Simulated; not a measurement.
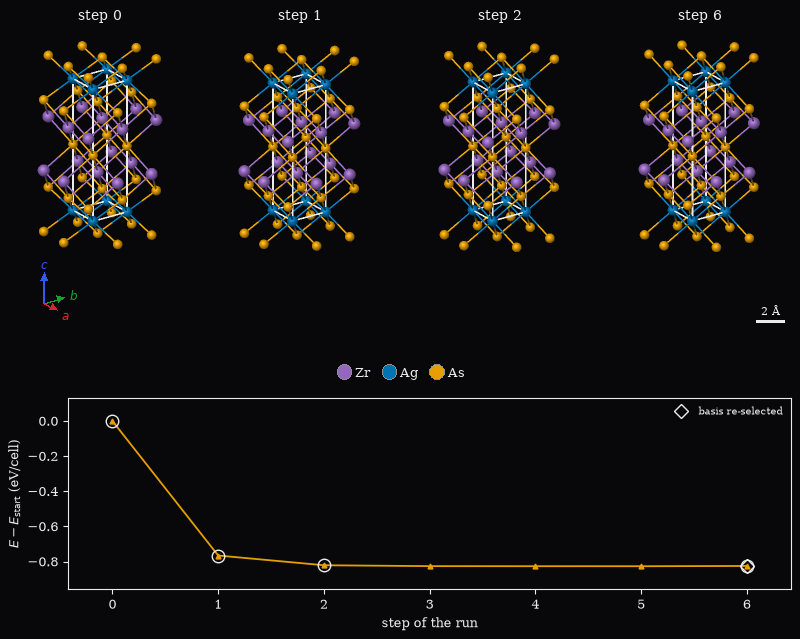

Frames of a relaxation of a crystal of Zr$_{2}$AgAs$_{3}$ (built on the K2NaCl3-164 type type), marked on the history of the run. The picture is a ball-and-stick view of the cell of the calculation, seen slightly off an axis.

Level of theory: DFT, PBEsol, plane waves, PAW.

Input
```yaml
crystal:
  lattice:
    - [3.93980966, 0.0, 0.0]
    - [-1.96990483, 3.41197525, 0.0]
    - [0.0, 0.0, 9.74419994]
  atoms:
    - { symbol: Zr, position: [0.33333333, 0.66666667, 0.67902339] }
    - { symbol: Zr, position: [0.66666667, 0.33333333, 0.32097661] }
    - { symbol: Ag, position: [0.0, 0.0, 0.0] }
    - { symbol: As, position: [0.33333333, 0.66666667, 0.1429916] }
    - { symbol: As, position: [0.66666667, 0.33333333, 0.8570084] }
    - { symbol: As, position: [0.0, 0.0, 0.5] }
kpoints:
  mp_grid: { grid: [6, 6, 2] }
hamiltonian:
  xc: pbesol
scf:
  occupations: { method: fermi_dirac, width: 0.03 }
relax:
  f_tol: 0.01
  cell: {}
  max_steps: 120
output:
  write_density: true
  write_potential: true
  elf: true
  volumetric_format: npy
```

Launched with:
```bash
dft run input.yaml --threads 2 --pin off --max-ram 29491MiB --backend cpu --events-out ev --progress --plain --runs-dir out
```

Describe the path.

The largest moves relative to the cell, 0.28 Å, are those of As4 and As5. As5 goes along −c. By element the largest moves are As 0.28 Å, Zr 0.12 Å. Ag stays in place. Cell: a = b 3.940 → 3.826 Å (−2.9 %), c 9.744 → 9.578 Å (−1.7 %). Volume −7.3 %. Among the contacts that change: Zr1–As5 2.860 → 2.701 Å, Zr1–As6 2.867 → 2.722 Å, Ag3–As4 2.667 → 2.754 Å. Among the angles between lasting bonds that change: Ag3–As5–Ag3 95.2° → 88.0°, As4–Ag3–As4 95.2° → 88.0°, As4–Ag3–As5 84.8° → 92.0°. The space group stays P-3m1 (No. 164). Over 5 accepted moves (6 points after the start) the energy falls by 0.825 eV per cell of the calculation. Largest force component: 1.9 eV/Å at the start, 0.0051 eV/Å at the end. Pressure: −7.99 GPa at the start and 0.01 GPa at the end. The SCF was repeated once at an unchanged geometry on a basis and grid sized afresh for the cell, which shifted the energy by 1.5 meV per cell of the calculation at most. The run took 14 s on 2 threads of AMD EPYC 7R13 Processor (Zen 3), with other jobs on the host, peak memory 0.65 GiB. Energy changes below include the shifts from bases selected anew. From step 0 to 1: As atoms move most (0.19 Å), volume −8.0 %, energy −0.766 eV per cell of the calculation. From step 1 to 2: As atoms move most (0.09 Å), volume +1.0 %, energy −55.4 meV per cell of the calculation. From step 2 to 6: volume −0.3 %, energy −4.1 meV per cell of the calculation.
